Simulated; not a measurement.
## Electronic structure of CH5NSi···HCl in real space

The calculation's input:

```
crystal:
  periodic: [false, false, false]
  atoms:
    - {symbol: Si, position_ang: [-1.550727, -0.049764, -0.524853]}
    - {symbol: Cl, position_ang: [1.749638, -1.576714, -1.764500]}
    - {symbol: N, position_ang: [-0.018539, -0.048746, -0.078969]}
    - {symbol: C, position_ang: [0.711845, 0.549635, 1.001744]}
    - {symbol: H, position_ang: [0.868521, -0.827084, -0.943473]}
    - {symbol: H, position_ang: [-2.646929, 0.656159, 0.182454]}
    - {symbol: H, position_ang: [-1.918140, -0.806862, -1.731003]}
    - {symbol: H, position_ang: [0.091816, 1.139159, 1.684387]}
    - {symbol: H, position_ang: [1.216483, -0.232510, 1.577094]}
    - {symbol: H, position_ang: [1.496031, 1.196726, 0.597017]}
basis:
  gaussian: {orbitals: def2-TZVPP}
hamiltonian: {xc: pbe0, dispersion: d4}
output: {orbitals: {seedname: orbitals}}
```

Launched as:

```sh
dft run in.yaml --threads 4 --pin off --events-out ev --progress --plain --max-ram 9574MiB
```

The product side of a reaction path; geometry: PBE0-D4/def2-TZVP.

The calculation used RKS PBE0-D4/def2-TZVPP.

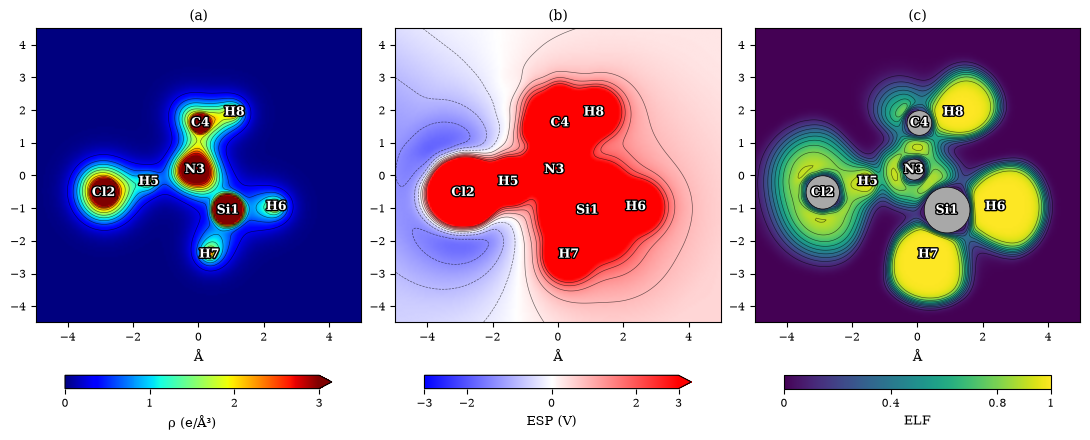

Figure 1. (a) total electron density; (b) molecular electrostatic potential; (c) ELF on the plane of atoms N3, C4 and H8. Grey discs cover the atomic cores in the ELF map.

### Describe what can be read from this map.

- Atoms in the plane: Si, Cl, N, C and H.
- N3···H5 (1.46 Å): the density falls to about 0.69 e/Å³ on the way; the ELF peaks at about 0.90 between the atoms.
- C–N (1.44 Å): ρ at the midpoint is about 2 e/Å³; the ELF peaks at about 0.90 between the atoms (a covalent bond).
- Si–N (1.60 Å): ρ at the midpoint is about 1.3 e/Å³; the ELF peaks at about 0.85 between the atoms (a short, strongly polar bond).
- C–H (1.09 Å): the density is about 2 e/Å³ at the midpoint; the ELF climbs to about 1 towards the hydrogen, as it does in any bond to H; an ordinary covalent bond to hydrogen.
- Cl–H (1.42 Å): ρ at the midpoint is about 1.7 e/Å³; the ELF climbs to about 0.95 towards the hydrogen; a covalent bond by its length.
- The ELF also peaks beside Cl2, away from the bonds: lone-pair regions.
- Outside the dense part of the complex the potential is most negative (−1.8 V) near Cl2.

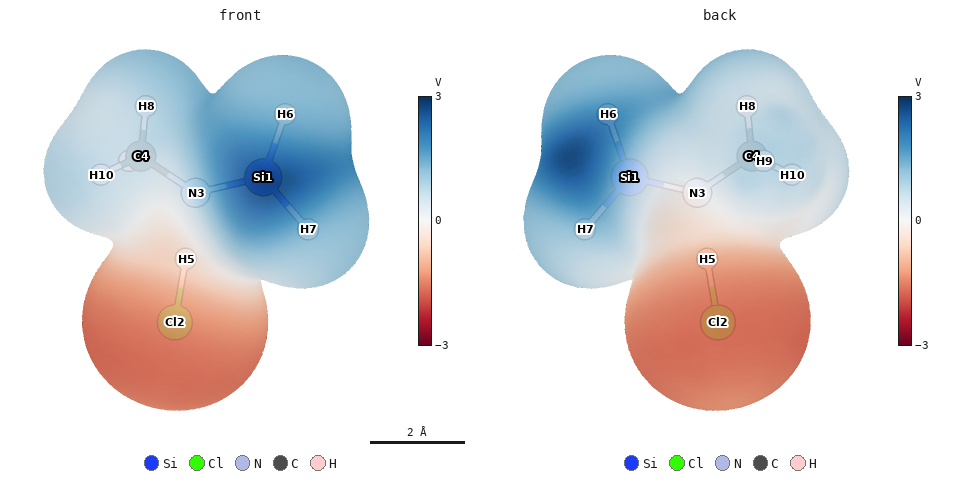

Figure 2. The electrostatic potential painted on the density surface at 0.002 e/bohr³, seen from the front and from behind; the colour scale runs from red (negative) to blue (positive).

### Which sites attract a positive test charge, and which a negative one?

A positive charge is drawn to the negative regions and a negative charge to the positive ones. The most negative region (about −1.7 V) lies over Cl2, the most positive (about +2.7 V) over Si1.

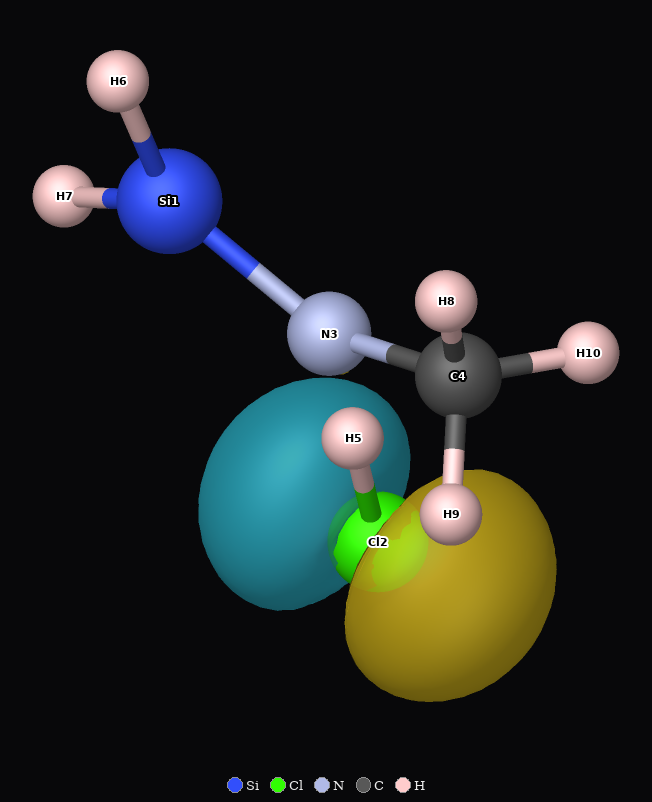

Figure 3. The HOMO−1 at ±0.2 Å⁻³ᐟ² (yellow and cyan are the two phases), seen at an oblique angle.

### What is the character of this orbital?

It lies mainly on Cl2 (about 90 %); largely a lone pair of Cl2. Its energy is −7.44 eV.

Timing: the PBE0-D4/def2-TZVPP run behind this (10 atoms in its input) took 7 s (wall time) on 4 threads of AMD EPYC. The host was shared, and the program was a development build.
